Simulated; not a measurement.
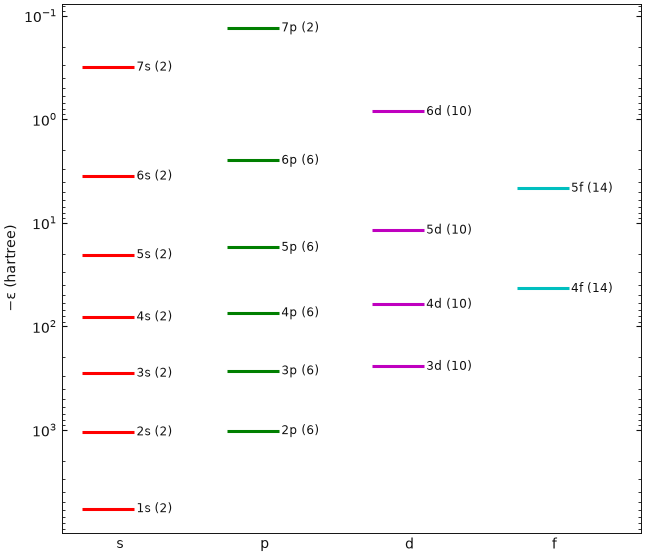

All occupied levels, on a logarithmic scale of binding energy, are drawn (occupations in brackets). The highest occupied level is 7p at −0.131 hartree. The highest 5 occupied levels, from the top down, are 7p (−0.131 hartree), 7s (−0.313 hartree), 6d (−0.842 hartree), 6p (−2.50 hartree), 6s (−3.53 hartree).

# Run report: Fl, atomic calculation

A free Fl atom in the configuration [Rn] 5f14 6d10 7s2 7p2. Computed at this level: non-relativistic Kohn-Sham, PBE, spin-unpolarised, spherical densities, point nucleus (the in-house radial solver).

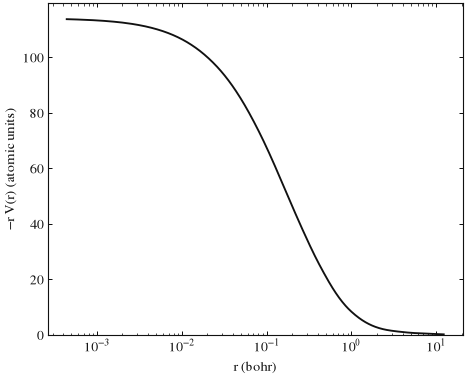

The screened charge −r V(r) of the Kohn-Sham potential. Close to the nucleus it reaches 114, near the nuclear charge 114. It falls through 57, midway between the nuclear and the ionic charge, at r = 0.14 bohr, and stands at 0.12 at the end of the plot (r = 12 bohr); the net charge is 0. The exact potential would level off one unit above the net charge.

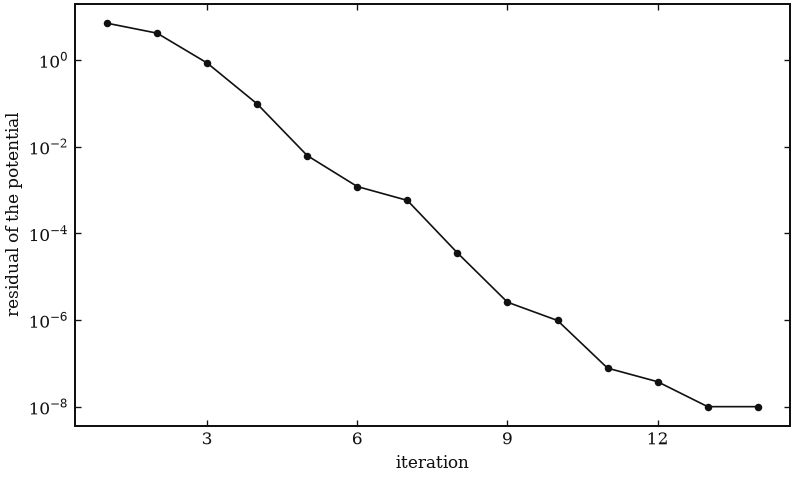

Convergence: residual of the potential against the iteration. The residual falls almost steadily, with no more than small rises or pauses. It goes from 7.1 to 1.0×10⁻⁸ in 14 steps.

These pictures come from the run below.

### Input
```
Z 114
configuration [Rn] 5f14 6d10 7s2 7p2
relativity non-relativistic
functional pbe,pbe
spin unpolarised
nucleus point
max_iterations 98
```

Energies in input and log are in hartree, lengths in bohr.

Launched within a batch (the task file carries these settings):
```bash
python <driver script> task.json out
```

### The program's output
```
1s      1   2.0000       -5762.24587432
2s      1   2.0000       -1044.32928715
2p      1   6.0000       -1017.43578938
3s      1   2.0000        -283.31107185
3p      1   6.0000        -269.52179077
3d      1  10.0000        -243.73474469
4s      1   2.0000         -80.94235062
4p      1   6.0000         -74.10530299
4d      1  10.0000         -61.23925087
4f      1  14.0000         -43.08482451
5s      1   2.0000         -20.32827391
5p      1   6.0000         -17.29996095
5d      1  10.0000         -11.77471800
5f      1  14.0000          -4.63557669
6s      1   2.0000          -3.53456293
6p      1   6.0000          -2.49768692
6d      1  10.0000          -0.84174485
7s      1   2.0000          -0.31338658
7p      1   2.0000          -0.13132052
Etot -42696.937187432224
Ekin 42690.10922686615
Encl -101141.09540884705
Eh 16371.401192701545
Exc -617.3521981528734
err 1.0068467609786445e-08
it 14
```

### Orbitals

```csv
orbital,occupation,energy (eV),⟨r⟩ (bohr),outer maximum (bohr)
1s,2,−156798.7,0.01325,0.00880
2s,2,−28417.6,0.05501,0.0474
2p,6,−27685.8,0.04628,0.0366
3s,2,−7709.3,0.1348,0.126
3p,6,−7334.1,0.1272,0.118
3d,10,−6632.4,0.1093,0.0911
4s,2,−2202.6,0.2773,0.268
4p,6,−2016.5,0.2740,0.263
4d,10,−1666.4,0.2648,0.249
4f,14,−1172.4,0.2431,0.204
5s,2,−553.161,0.5389,0.522
5p,6,−470.756,0.5504,0.529
5d,10,−320.406,0.5775,0.544
5f,14,−126.140,0.6461,0.572
6s,2,−96.180,1.111,1.04
6p,6,−67.966,1.196,1.10
6d,10,−22.905,1.487,1.28
7s,2,−8.528,2.898,2.49
7p,2,−3.573,3.691,3.02
```

### Slater integrals of the outer shells (hartree)

```csv
integral,value
"F0(7p,7p)",0.2453
"F2(7p,7p)",0.1314
"F0(7p,7s)",0.2718
"G1(7p,7s)",0.1750
"F0(7p,6d)",0.3082
"F2(7p,6d)",0.0866
"G1(7p,6d)",0.0269
"G3(7p,6d)",0.0236
"F0(7p,6p)",0.3136
"F2(7p,6p)",0.0670
"G0(7p,6p)",0.0093
"G2(7p,6p)",0.0131
"F0(7s,7s)",0.3114
"F0(7s,6d)",0.3774
"G2(7s,6d)",0.0543
"F0(7s,6p)",0.3875
"G1(7s,6p)",0.0223
"F0(6d,6d)",0.6069
"F2(6d,6d)",0.3263
"F4(6d,6d)",0.2208
```

### Key numbers

| quantity | value |
| --- | --- |
| outcome | converged |
| total energy | −42696.9372 hartree |
| kinetic energy | 42690.1092 hartree |
| electron–nucleus energy | −101141.0954 hartree |
| Hartree energy | 16371.4012 hartree |
| exchange–correlation energy | −617.352198 hartree |
| radius at density 0.001 e/bohr³ | 5.11 bohr |
| SCF iterations | 14 |
| hardware | 1 thread of Arm Neoverse V2, 23 GiB of memory available, shared host |

### Notes

Relativity is left out, which matters for an atom this heavy.

Time and hardware: the run behind this needed 0.14 s of wall time on one thread of Arm Neoverse V2. The machine was shared with other jobs.
